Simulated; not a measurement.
# KY3: one candidate structure, part 2 of 2

Where does KY3 go from the start given, Ni3Sn (D0_19) type (P6_3/mmc, No. 194)?

DFT PBE, scalar-relativistic, plane waves, PAW. Earlier steps stand in the parts before.

## 4. Relaxing cell and atoms

Contents of input.yaml:

```yaml
crystal:
  lattice:
    - [7.8883235097, 0.0, 0.0]
    - [-3.9441617548, 6.8314885527, 0.0]
    - [0.0, 0.0, 5.7573041447]
  atoms:
    - { symbol: K, position: [0.3333333333, 0.6666666667, 0.25] }
    - { symbol: K, position: [0.6666666667, 0.3333333333, 0.75] }
    - { symbol: "Y", position: [0.8514877746, 0.7029755492, 0.25] }
    - { symbol: "Y", position: [0.1485122254, 0.8514877746, 0.75] }
    - { symbol: "Y", position: [0.2970244508, 0.1485122254, 0.25] }
    - { symbol: "Y", position: [0.1485122254, 0.2970244508, 0.75] }
    - { symbol: "Y", position: [0.8514877746, 0.1485122254, 0.25] }
    - { symbol: "Y", position: [0.7029755492, 0.8514877746, 0.75] }
basis:
  ecutwfc: 420
kpoints:
  mp_grid: { grid: [6, 6, 8] }
hamiltonian:
  xc: pbe
scf:
  occupations: { method: gaussian, width: 0.1 }
output:
  forces: true
  stress: true
  eigenvalues: true
relax:
  adjacent_minimum: "off"
  f_tol: 0.01
  max_steps: 80
  cell: { stress_tol: 0.05 }
```

The run is started by

```bash
dft run input.yaml --threads 1 --pin off --max-ram 2560MiB --backend cpu --events-out ev --progress --plain --runs-dir out
```

The log of the run:

```text
Warning: RAYON_NUM_THREADS=1 ignored (pool sized by the plan → 1); use --threads N
[... 9 set-up lines as earlier in the session ...]
Crystal: 8 atoms, lattice volume = 310.255 Å³
Basis set: ecut = 420 eV, 6085 PW (Γ), exchange–correlation on 108×108×80 points (8 copies of the dense FFT grid, shifted against one another)
Bands: 51, of which v1, the nominal top of the filled ones, is band 42 counted from 1 (41 counted from 0)
[... 1 set-up line as earlier in the session ...]
Space group: P63/mmc (ITA 194), of the structure as read, at distance tolerance 6.8e-5 Å
k-points: 35 of 288
[... 8 set-up lines as earlier in the session ...]
SCF iter   1: F=—  HF=-26163.606125 eV  |F-HF|=—  |Δ(HF+E_count)|=         —  Δρ=3.08e-3  dr2=5.40e-2  ethr=1.77e-3  ⟨swp⟩=8.8  Hψ=7436  notcnv=0
preconditioner: auto → Kerker (q_TF=auto, 2.194 Å⁻¹)  [metal: Δε(μ)=0.015 eV  Ē_g=1.744 eV  σ=0.100 eV  W_gap=0.09  n_scr=58 (ndim 8)  ℏωp=9.4 eV  f_vac=0.000  D(μ)=13.91/eV (n_scr^D=124)]
SCF iter   2: F=—  HF=-26163.616243 eV  |F-HF|=—  |Δ(HF+E_count)|=   1.01e-2  Δρ=1.97e-3  dr2=2.67e-2  ethr=6.43e-5  ⟨swp⟩=1.9  Hψ=2224  notcnv=0  defer=2
SCF iter   3: F=—  HF=-26163.615594 eV  |F-HF|=—  |Δ(HF+E_count)|=   6.49e-4  Δρ=4.76e-4  dr2=1.54e-3  ethr=3.18e-5  ⟨swp⟩=2.2  Hψ=2319  notcnv=0  defer=2
SCF iter   4: F=—  HF=-26163.615421 eV  |F-HF|=—  |Δ(HF+E_count)|=   1.73e-4  Δρ=1.93e-4  dr2=2.48e-4  ethr=1.84e-6  ⟨swp⟩=2.4  Hψ=2578  notcnv=0  defer=2
SCF iter   5: F=—  HF=-26163.615399 eV  |F-HF|=—  |Δ(HF+E_count)|=   2.14e-5  Δρ=5.11e-5  dr2=1.85e-5  ethr=2.95e-7  ⟨swp⟩=2.1  Hψ=2166  notcnv=0  defer=2
SCF iter   6: F=—  HF=-26163.615524 eV  |F-HF|=—  |Δ(HF+E_count)|=   1.25e-4  Δρ=1.25e-5  dr2=1.34e-6  ethr=2.20e-8  ⟨swp⟩=2.0  Hψ=2141  notcnv=0  defer=2
SCF iter   7: F=-26163.615524 eV  HF=-26163.615524 eV  |F-HF|=5.12e-8  |Δ(HF+E_count)|=   2.34e-7  Δρ=3.27e-6  dr2=8.97e-8  ethr=1.19e-10  ⟨swp⟩=10.2  Hψ=7448  notcnv=0
SCF 1 converged in 7 iterations: F = -26163.615524 eV  dr2 = 8.97e-8
relax step   1: F+E_penalty+E_count = -26163.61552380 eV  Δ(F+E_penalty+E_count) = +0.000e0 eV  max|allowed force component| = 1.223e-2 eV/Å  Δτ_max = 0.0000 Å  P = +0.101 GPa  Ω = 310.255 Å³  (7 SCF iters, dr2 threshold 1.00e-7 eV, accepted)
Crystal: 8 atoms, lattice volume = 311.216 Å³
Basis set: ecut = 420 eV, 6109 PW (Γ), exchange–correlation on 108×108×80 points (8 copies of the dense FFT grid, shifted against one another)
[... 2 set-up lines as earlier in the session ...]
iter 1 solved again at ethr=8.22e-7 eV; its pass at ethr=3.10e-3 eV (dr2=6.91e-4 eV) is discarded
SCF iter   1: F=—  HF=-26163.616841 eV  |F-HF|=—  |Δ(HF+E_count)|=         —  Δρ=1.64e-4  dr2=4.97e-4  ethr=8.22e-7  ⟨swp⟩=2.6  Hψ=7679  notcnv=0
preconditioner: auto → Kerker (q_TF=auto, 2.193 Å⁻¹)  [metal: Δε(μ)=0.017 eV  Ē_g=1.738 eV  σ=0.100 eV  W_gap=0.09  n_scr=58 (ndim 8)  ℏωp=9.4 eV  f_vac=0.000  D(μ)=13.67/eV (n_scr^D=124)]
SCF iter   2: F=—  HF=-26163.616781 eV  |F-HF|=—  |Δ(HF+E_count)|=   6.01e-5  Δρ=1.03e-4  dr2=1.95e-4  ethr=5.92e-7  ⟨swp⟩=1.3  Hψ=1794  notcnv=0
SCF iter   3: F=—  HF=-26163.616734 eV  |F-HF|=—  |Δ(HF+E_count)|=   4.71e-5  Δρ=2.31e-5  dr2=4.73e-6  ethr=2.32e-7  ⟨swp⟩=2.0  Hψ=2137  notcnv=0
SCF iter   4: F=—  HF=-26163.616879 eV  |F-HF|=—  |Δ(HF+E_count)|=   1.45e-4  Δρ=9.31e-6  dr2=4.52e-7  ethr=5.63e-9  ⟨swp⟩=3.0  Hψ=3377  notcnv=0
SCF iter   5: F=-26163.616879 eV  HF=-26163.616879 eV  |F-HF|=2.81e-8  |Δ(HF+E_count)|=   4.41e-8  Δρ=2.54e-6  dr2=5.80e-8  ethr=1.04e-10  ⟨swp⟩=5.1  Hψ=5677  notcnv=0
SCF 2 converged in 5 iterations: F = -26163.616879 eV  dr2 = 5.80e-8
relax step   2: F+E_penalty+E_count = -26163.61687938 eV  Δ(F+E_penalty+E_count) = -1.356e-3 eV  max|allowed force component| = 1.464e-2 eV/Å  Δτ_max = 0.0010 Å  P = +0.021 GPa  Ω = 311.216 Å³  energy of the carried Pulay correction = -1.958e-5 eV  (5 SCF iters, dr2 threshold 8.69e-8 eV, accepted)
Crystal: 8 atoms, lattice volume = 312.620 Å³
iter 1 solved again at ethr=1.15e-6 eV; its pass at ethr=3.10e-3 eV (dr2=9.65e-4 eV) is discarded
SCF iter   1: F=—  HF=-26163.617897 eV  |F-HF|=—  |Δ(HF+E_count)|=         —  Δρ=2.98e-4  dr2=9.31e-4  ethr=1.15e-6  ⟨swp⟩=2.9  Hψ=8194  notcnv=0
preconditioner: auto → Kerker (q_TF=auto, 2.192 Å⁻¹)  [metal: Δε(μ)=0.019 eV  Ē_g=1.739 eV  σ=0.100 eV  W_gap=0.11  n_scr=58 (ndim 8)  ℏωp=9.4 eV  f_vac=0.000  D(μ)=13.27/eV (n_scr^D=124)]
SCF iter   2: F=—  HF=-26163.617773 eV  |F-HF|=—  |Δ(HF+E_count)|=   1.24e-4  Δρ=1.58e-4  dr2=3.11e-4  ethr=1.11e-6  ⟨swp⟩=1.1  Hψ=1789  notcnv=0
SCF iter   3: F=—  HF=-26163.617725 eV  |F-HF|=—  |Δ(HF+E_count)|=   4.72e-5  Δρ=2.09e-5  dr2=2.99e-6  ethr=3.70e-7  ⟨swp⟩=2.0  Hψ=2091  notcnv=0
SCF iter   4: F=—  HF=-26163.617865 eV  |F-HF|=—  |Δ(HF+E_count)|=   1.40e-4  Δρ=8.12e-6  dr2=4.43e-7  ethr=3.56e-9  ⟨swp⟩=2.0  Hψ=2800  notcnv=0
SCF iter   5: F=—  HF=-26163.617865 eV  |F-HF|=—  |Δ(HF+E_count)|=   5.53e-8  Δρ=2.26e-6  dr2=5.17e-8  ethr=5.27e-10  ⟨swp⟩=2.4  Hψ=2617  notcnv=0
SCF iter   6: F=-26163.617865 eV  HF=-26163.617865 eV  |F-HF|=1.41e-9  |Δ(HF+E_count)|=   6.51e-9  Δρ=7.30e-7  dr2=3.50e-9  ethr=1.60e-11  ⟨swp⟩=4.7  Hψ=5448  notcnv=0
SCF 3 converged in 6 iterations: F = -26163.617865 eV  dr2 = 3.50e-9
relax step   3: F+E_penalty+E_count = -26163.61786481 eV  Δ(F+E_penalty+E_count) = -9.854e-4 eV  max|allowed force component| = 1.886e-2 eV/Å  Δτ_max = 0.0057 Å  P = -0.029 GPa  Ω = 312.620 Å³  energy of the carried Pulay correction = -4.799e-5 eV  (6 SCF iters, dr2 threshold 1.34e-8 eV, accepted)
Crystal: 8 atoms, lattice volume = 314.042 Å³
Basis set: ecut = 420 eV, 6133 PW (Γ), exchange–correlation on 108×108×80 points (8 copies of the dense FFT grid, shifted against one another)
iter 1 solved again at ethr=5.99e-6 eV; its pass at ethr=3.10e-3 eV (dr2=5.03e-3 eV) is discarded
SCF iter   1: F=—  HF=-26163.619417 eV  |F-HF|=—  |Δ(HF+E_count)|=         —  Δρ=5.95e-4  dr2=5.24e-3  ethr=5.99e-6  ⟨swp⟩=1.9  Hψ=7680  notcnv=0
preconditioner: auto → Kerker (q_TF=auto, 2.190 Å⁻¹)  [metal: Δε(μ)=0.010 eV  Ē_g=1.742 eV  σ=0.100 eV  W_gap=0.06  n_scr=56 (ndim 8)  ℏωp=9.4 eV  f_vac=0.000  D(μ)=12.68/eV (n_scr^D=106)]
SCF iter   2: F=—  HF=-26163.618833 eV  |F-HF|=—  |Δ(HF+E_count)|=   5.84e-4  Δρ=3.14e-4  dr2=1.77e-3  ethr=5.99e-6  ⟨swp⟩=1.2  Hψ=1792  notcnv=0
SCF iter   3: F=—  HF=-26163.618538 eV  |F-HF|=—  |Δ(HF+E_count)|=   2.95e-4  Δρ=4.15e-5  dr2=1.93e-5  ethr=2.11e-6  ⟨swp⟩=2.0  Hψ=2091  notcnv=0
SCF iter   4: F=—  HF=-26163.618672 eV  |F-HF|=—  |Δ(HF+E_count)|=   1.34e-4  Δρ=1.69e-5  dr2=1.57e-6  ethr=2.29e-8  ⟨swp⟩=2.1  Hψ=2558  notcnv=0
SCF iter   5: F=—  HF=-26163.618672 eV  |F-HF|=—  |Δ(HF+E_count)|=   2.48e-8  Δρ=4.97e-6  dr2=2.67e-7  ethr=1.87e-9  ⟨swp⟩=2.2  Hψ=2799  notcnv=0
SCF iter   6: F=-26163.618672 eV  HF=-26163.618672 eV  |F-HF|=4.09e-9  |Δ(HF+E_count)|=   3.33e-8  Δρ=1.51e-6  dr2=1.31e-8  ethr=2.65e-11  ⟨swp⟩=3.3  Hψ=6993  notcnv=0
SCF 4 converged in 6 iterations: F = -26163.618672 eV  dr2 = 1.31e-8
relax step   4: F+E_penalty+E_count = -26163.61867188 eV  Δ(F+E_penalty+E_count) = -8.071e-4 eV  max|allowed force component| = 7.689e-3 eV/Å  Δτ_max = 0.0111 Å  P = -0.023 GPa  Ω = 314.042 Å³  energy of the carried Pulay correction = -7.659e-5 eV  (6 SCF iters, dr2 threshold 2.22e-8 eV, accepted)
[... 1 set-up line as earlier in the session ...]
iter 1 solved again at ethr=1.94e-6 eV; its pass at ethr=3.10e-3 eV (dr2=1.63e-3 eV) is discarded
SCF iter   1: F=—  HF=-26163.618603 eV  |F-HF|=—  |Δ(HF+E_count)|=         —  Δρ=9.37e-6  dr2=4.29e-8  ethr=1.94e-6  ⟨swp⟩=3.9  Hψ=11831  notcnv=0
eigensolver tolerance schedule: the retry pair's looser diagonalisation over-reported the residual by 37933.60 of it (diagonalisation noise at an unbounded share of the residual, at the tolerance the schedule requests for it); recorded, not acted on — ethr = c·dr2/N_el stays at c = 1.0e-1
preconditioner: auto → Kerker (q_TF=auto, 2.190 Å⁻¹)  [metal: Δε(μ)=0.015 eV  Ē_g=1.741 eV  σ=0.100 eV  W_gap=0.09  n_scr=56 (ndim 8)  ℏωp=9.4 eV  f_vac=0.000  D(μ)=12.64/eV (n_scr^D=106)]
SCF iter   2: F=—  HF=-26163.618749 eV  |F-HF|=—  |Δ(HF+E_count)|=   1.46e-4  Δρ=4.78e-6  dr2=1.16e-8  ethr=5.11e-11  ⟨swp⟩=3.9  Hψ=4165  notcnv=0
SCF iter   3: F=—  HF=-26163.618750 eV  |F-HF|=—  |Δ(HF+E_count)|=   2.59e-7  Δρ=1.06e-6  dr2=1.30e-9  ethr=1.38e-11  ⟨swp⟩=2.4  Hψ=2998  notcnv=0
SCF iter   4: F=—  HF=-26163.618750 eV  |F-HF|=—  |Δ(HF+E_count)|=   9.42e-9  Δρ=2.44e-7  dr2=2.33e-10  ethr=1.55e-12  ⟨swp⟩=1.7  Hψ=2156  notcnv=0
SCF iter   5: F=-26163.618750 eV  HF=-26163.618750 eV  |F-HF|=0.00e0  |Δ(HF+E_count)|=  1.24e-10  Δρ=5.67e-8  dr2=1.37e-11  ethr=1.00e-12  ⟨swp⟩=8.2  Hψ=5919  notcnv=0
SCF 5 converged in 5 iterations: F = -26163.618750 eV  dr2 = 1.37e-11
relax step   5: F+E_penalty+E_count = -26163.61874968 eV  Δ(F+E_penalty+E_count) = -7.780e-5 eV  max|allowed force component| = 7.718e-3 eV/Å  Δτ_max = 0.0000 Å  P = -0.023 GPa  Ω = 314.042 Å³  stress off target by 2.80e-2 GPa  SCF on the basis re-selected at this cell (its energy is not comparable with the rows above)  (5 SCF iters)
basis re-selected at this cell: Δ(F+E_penalty+E_count) = -7.780e-5 eV, ΔP = -0.000 GPa vs the last step (what re-selecting the basis moved, of the pressure what is left beyond the Pulay correction that the steps carried, after the strain that the cell walked since its last selection, with what the two solves' SCF thresholds leave and, on support functions, any second-order correction that the steps lacked; it is no measure of the basis error at this ecutwfc). This SCF's stress stands 2.80e-2 GPa from its target on what of the cell is left free (relax.cell.stress_tol is 5.00e-2 GPa) and its largest allowed force component is 7.72e-3 eV/Å (relax.f_tol is 1.00e-2 eV/Å): within both
SCF converged after 5 iterations
Free energy (F): -26163.618750 eV
Harris-Foulkes:  -26163.618750 eV  (|F-HF|=0.00e0)
Internal energy: -26163.555558 eV  (E = F + TS)
E sigma→0 (E₀):  -26163.587154 eV
Entropy (-TS):   -0.063192 eV (-7.899 meV/atom)
Fermi energy:    6.802634 eV
--- Per-component energies (eV) ---
  E_band       = -1092.494056
  E_kinetic    = 2327.452081
  E_local      = -5599.030797  (includes V_loc(G=0)·N_el)
  E_nonlocal   = 328.626459
  E_hartree    = 1870.710182
  E_xc         = -1301.878788
  E_vxc        = -1512.954082  (∫ρ·V_xc dr)
  E_paw        = -18516.206817  (= ΣΔE_a)
  E_vpaw       = -378.008108  (= ΣTr[D̂ρ^β])
  E_aug_tail   = 0.000013  (compensation charges beyond the density's cutoff)
  E_ewald      = -5273.227891
  E_smearing   = -0.063192  (= −TS)
  E_closure    = 0.000000  (closes the sum)
  Σ components = -26163.618750   (vs F -26163.618750, Δ=0.00e0)
--- Forces (eV/Å), atoms counted from 1 ---
  atom   1  K      0.00000000     0.00000000    -0.00000000
  atom   2  K     -0.00000000    -0.00000000     0.00000000
  atom   3  Y      0.00000000     0.00771840    -0.00000000
  atom   4  Y     -0.00668433     0.00385920    -0.00000000
  atom   5  Y     -0.00668433    -0.00385920    -0.00000000
  atom   6  Y     -0.00000000    -0.00771840     0.00000000
  atom   7  Y      0.00668433    -0.00385920     0.00000000
  atom   8  Y      0.00668433     0.00385920     0.00000000
  max |Σ_I F_I| component: 6.07e-18 eV/Å
--- Stress (GPa, compression-positive) ---
       -0.028043       0.000000       0.000000
        0.000000      -0.028043      -0.000000
        0.000000      -0.000000      -0.012027
  P = ⅓ Tr σ = -0.0227 GPa (-0.227 kbar)
--- Band table (eV; the first three rows and the last of 35) ---
  k-point 0: bands = ["-36.3564", "-36.3224", "-36.3224", "-36.3014", "-36.2952", "-36.2952", "-23.7758", "-23.7752", "-16.5354", "-16.4777", "-16.3999", "-16.3999", "-16.3957", "-16.3957", "-16.3696", "-16.3647", "-16.3647", "-16.3378", "-16.1837", "-16.1837", "-16.1823", "-16.1806", "-16.1806", "-16.1788", "-16.1788", "-16.0941", "-7.3743", "-7.3672", "-7.3118", "-7.3118", "-7.3022", "-7.3022", "2.7680", "5.2170", "5.2170", "5.6183", "5.9658", "5.9667", "5.9989", "6.1549", "6.1549", "6.6631", "6.6631", "6.6939", "6.8301", "6.8301", "7.5867", "7.9824", "7.9824", "8.2048", "8.3387"]
  k-point 1: bands = ["-36.3543", "-36.3214", "-36.3214", "-36.3035", "-36.2962", "-36.2962", "-23.7758", "-23.7752", "-16.5272", "-16.4772", "-16.4472", "-16.4472", "-16.3801", "-16.3801", "-16.3656", "-16.3379", "-16.3379", "-16.3320", "-16.1924", "-16.1924", "-16.1883", "-16.1814", "-16.1814", "-16.1638", "-16.1638", "-16.1078", "-7.3749", "-7.3685", "-7.3113", "-7.3113", "-7.3024", "-7.3024", "2.8659", "5.2376", "5.2376", "5.5102", "5.7484", "5.9733", "6.1672", "6.1672", "6.2952", "6.6348", "6.6348", "6.7258", "6.8959", "6.8959", "7.6716", "8.0112", "8.0112", "8.0717", "8.2498"]
  k-point 2: bands = ["-36.3484", "-36.3184", "-36.3184", "-36.3095", "-36.2992", "-36.2992", "-23.7757", "-23.7753", "-16.5075", "-16.4795", "-16.4795", "-16.4761", "-16.4158", "-16.4158", "-16.3505", "-16.3154", "-16.2757", "-16.2757", "-16.2054", "-16.1955", "-16.1955", "-16.1836", "-16.1836", "-16.1514", "-16.1514", "-16.1463", "-7.3763", "-7.3717", "-7.3099", "-7.3099", "-7.3030", "-7.3030", "3.1505", "5.1980", "5.3103", "5.3103", "5.6471", "5.8941", "6.1085", "6.1085", "6.6568", "6.6723", "6.6723", "6.8222", "7.0576", "7.0576", "7.8611", "7.9236", "7.9830", "7.9830", "8.0546"]
  k-point 34: bands = ["-36.3282", "-36.3282", "-36.3096", "-36.3096", "-36.3088", "-36.3088", "-23.7755", "-23.7755", "-16.4778", "-16.4778", "-16.4760", "-16.4760", "-16.4657", "-16.4657", "-16.2690", "-16.2690", "-16.2561", "-16.2561", "-16.2101", "-16.2101", "-16.1956", "-16.1956", "-16.1779", "-16.1779", "-16.1751", "-16.1751", "-7.3777", "-7.3777", "-7.3085", "-7.3085", "-7.3075", "-7.3075", "4.7858", "4.7858", "5.1476", "5.1476", "5.6176", "5.6176", "6.4853", "6.4853", "6.5085", "6.5085", "7.0753", "7.0753", "7.2818", "7.2818", "7.3502", "7.3502", "7.5019", "7.5019", "7.7062"]
--- Relaxed structure (4 steps of the walk, 4 accepted, 1 SCFs on fresh bases) ---
  F+E_penalty+E_count = -26163.61874968 eV   max|allowed force component| = 7.718e-3 eV/Å   (the final SCF, on the basis selected at the relaxed cell)
  cell:  # Å, volume = 314.0424 Å³
    - [7.962377196857819, -2.913870305744199e-11, -5.610378098932878e-34]
    - [-3.9811885984036754, 6.895620927007369, -4.339642562337222e-35]
    - [-6.688079324197251e-34, -4.913690932063286e-34, 5.719685855522121]
  atoms:
    - { symbol: K, position: [0.3333333333333333, 0.6666666666666669, 0.25000000000000006] }
    - { symbol: K, position: [0.6666666666666667, 0.33333333333333337, 0.75] }
    - { symbol: Y, position: [0.8526417128494119, 0.705283425698824, 0.25000000000000006] }
    - { symbol: Y, position: [0.14735828715058824, 0.8526417128494119, 0.75] }
    - { symbol: Y, position: [0.2947165743011763, 0.14735828715058816, 0.25000000000000006] }
    - { symbol: Y, position: [0.14735828715058819, 0.2947165743011763, 0.75] }
    - { symbol: Y, position: [0.8526417128494118, 0.14735828715058819, 0.25000000000000006] }
    - { symbol: Y, position: [0.7052834256988239, 0.8526417128494121, 0.75] }
```

Wall time 3 min (1 thread of Arm Neoverse V1, shared host); peak memory 0.72 GiB.

Relaxation path:

| step | energy from step 1 (eV/cell) | largest force component (eV/Å) | pressure (GPa) | volume (Å³) |
| --- | --- | --- | --- | --- |
| 1 | 0.0000 | 0.0122 | 0.10 | 310.26 |
| 2 | -0.0014 | 0.0146 | 0.02 | 311.22 |
| 3 | -0.0023 | 0.0189 | -0.03 | 312.62 |
| 4 | -0.0031 | 0.0077 | -0.02 | 314.04 |
| 5 | -0.0032 | 0.0077 | -0.02 | 314.04 |

Step 1 is the start. Step 5 repeats the geometry before it on a plane-wave basis chosen anew for that cell, so its energy need not be comparable with the rows above.

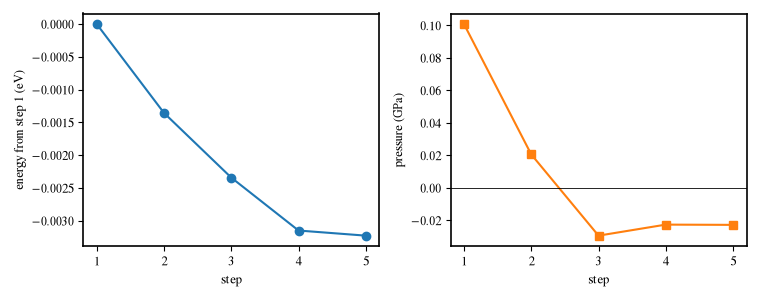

Energy and pressure along the relaxation.

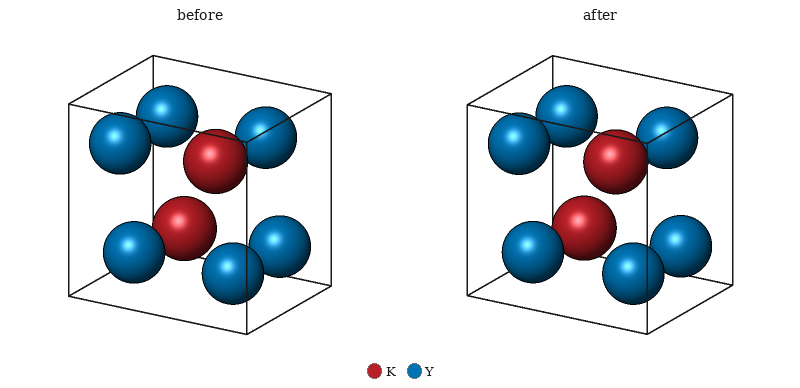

The structure before (left) and after (right) the relaxation, drawn at the same scale. The change is too small to see at this scale.

|  | before | after | change |
| --- | --- | --- | --- |
| a (Å) | 7.888 | 7.962 | +0.9 % |
| b (Å) | 7.888 | 7.962 | +0.9 % |
| c (Å) | 5.757 | 5.720 | -0.7 % |
| volume (Å³/atom) | 38.78 | 39.26 | +1.2 % |
| shortest distance (Å) | 3.515 | 3.508 | -0.2 % |
| space group (0.01 Å) | P6_3/mmc | P6_3/mmc | same |

Forces and stress were held to the start's 24 operations: a distortion of lower symmetry was not tested.

## 5. Changed: chi_scale 0.0, lower_state_search standard

Contents of input.yaml:

```yaml
crystal:
  lattice:
    - [7.9623771969, 0.0, 0.0]
    - [-3.9811885984, 6.895620927, 0.0]
    - [0.0, 0.0, 5.7196858555]
  atoms:
    - { symbol: K, position: [0.3333333333, 0.6666666667, 0.25] }
    - { symbol: K, position: [0.6666666667, 0.3333333333, 0.75] }
    - { symbol: "Y", position: [0.8526417128, 0.7052834257, 0.25] }
    - { symbol: "Y", position: [0.1473582872, 0.8526417128, 0.75] }
    - { symbol: "Y", position: [0.2947165743, 0.1473582872, 0.25] }
    - { symbol: "Y", position: [0.1473582872, 0.2947165743, 0.75] }
    - { symbol: "Y", position: [0.8526417128, 0.1473582872, 0.25] }
    - { symbol: "Y", position: [0.7052834257, 0.8526417128, 0.75] }
basis:
  ecutwfc: 420
kpoints:
  mp_grid: { grid: [6, 6, 8] }
hamiltonian:
  xc: pbe
scf:
  occupations: { method: gaussian, width: 0.1 }
  initial_density: { chi_scale: 0.0 }
  lower_state_search: standard
output:
  forces: true
  eigenvalues: true
  stress: true
```

The run is started by

```bash
dft run input.yaml --threads 1 --pin off --max-ram 2560MiB --backend cpu --events-out ev --progress --plain --runs-dir out
```

The log of the run, shortened:

```text
Warning: RAYON_NUM_THREADS=1 ignored (pool sized by the plan → 1); use --threads N
[...]
[... 4 set-up lines as earlier in the session ...]
[...]
Crystal: 8 atoms, lattice volume = 314.042 Å³
[...]
  atom   5  Y     -0.00666703    -0.00384921     0.00000000
  atom   6  Y     -0.00000000    -0.00769842     0.00000000
  atom   7  Y      0.00666703    -0.00384921    -0.00000000
  atom   8  Y      0.00666703     0.00384921    -0.00000000
[...]
--- Stress (GPa, compression-positive) ---
       -0.028154      -0.000000      -0.000000
       -0.000000      -0.028154       0.000000
       -0.000000       0.000000      -0.012083
  P = ⅓ Tr σ = -0.0228 GPa (-0.228 kbar)
--- Band table (eV; the first three rows and the last of 35) ---
[...]
```

It took 40 s on 1 thread of Arm Neoverse V1, shared host; peak memory 0.69 GiB.

| run | ending | energy change | pressure (GPa) | gap (eV) | force (eV/Å) | cycles | time |
| --- | --- | --- | --- | --- | --- | --- | --- |
| step 4 | converged | 0 | 0.0 | 0.00 | 0.01 | - | 3 min |
| variant | converged | 0.0 meV/atom | 0.0 | 0.00 | 0.01 | 8 | 40 s |

The changed input (start and search for lower states) leaves the energy the same to the digits printed.

## 6. Results

The summary covers parts 1 to 2. Changes of volume or cell count from the first structure of part 1.

Formation energies count from the elements, computed with the same settings in runs not shown here.

| quantity | value |
| --- | --- |
| cell | a = 7.962 Å, b = 7.962 Å, c = 5.720 Å, α = 90.00°, β = 90.00°, γ = 120.00° |
| space group | P6_3/mmc (No. 194) |
| volume | 39.26 Å³/atom |
| gap on the mesh | none (metal) |
| formation energy from the elements | +0.500 eV/atom |

In words: The space group stayed P6_3/mmc, and from the first guess the volume went from 29.62 to 39.26 Å³/atom. The formation energy of +0.50 eV/atom is positive, so the elements lie lower than this structure; another structure of the compound can lie lower.
